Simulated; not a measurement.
# Layer-resolved density of states of P/Ni(100)

The density of states of P/Ni(100), projected onto the atoms of each layer (PBE, 6 × 6 k-points in the plane). Symbols along the top name the layers, the dashed line is the Fermi level. The brightest or darkest 1 % of values share one colour.

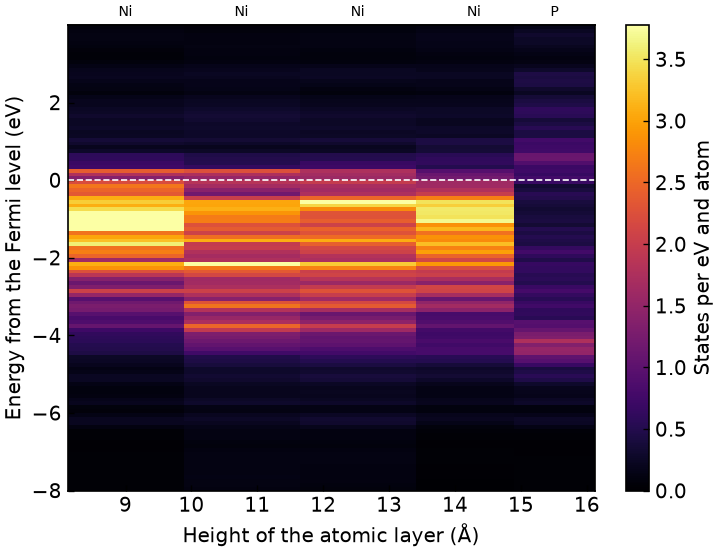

The filled P states in this window gather around −4.2 eV: 41 % of them lie within 0.75 eV of it. Within 1 eV of the Fermi level the Ni layer at 9.0 Å has the most states, 2.01 per eV and atom, and the P layer at 15.5 Å (one atom a cell, where full layers have four) the fewest, 0.62. There is one P atom to 24.8 Å² of surface. P sits on the upper face alone, in hollows; whether it would rather sit elsewhere isn't told here. The lower face is bare.

Unless a measurement is named, the values are calculated.

Cost of the run (relaxation of atoms and DOS, PBE, spin-polarised, Ni16P, 17 atoms, k-mesh 6×6×1, cutoff 420 eV): 9.4 min of wall time on 4 threads of Arm Neoverse V2, shared host.
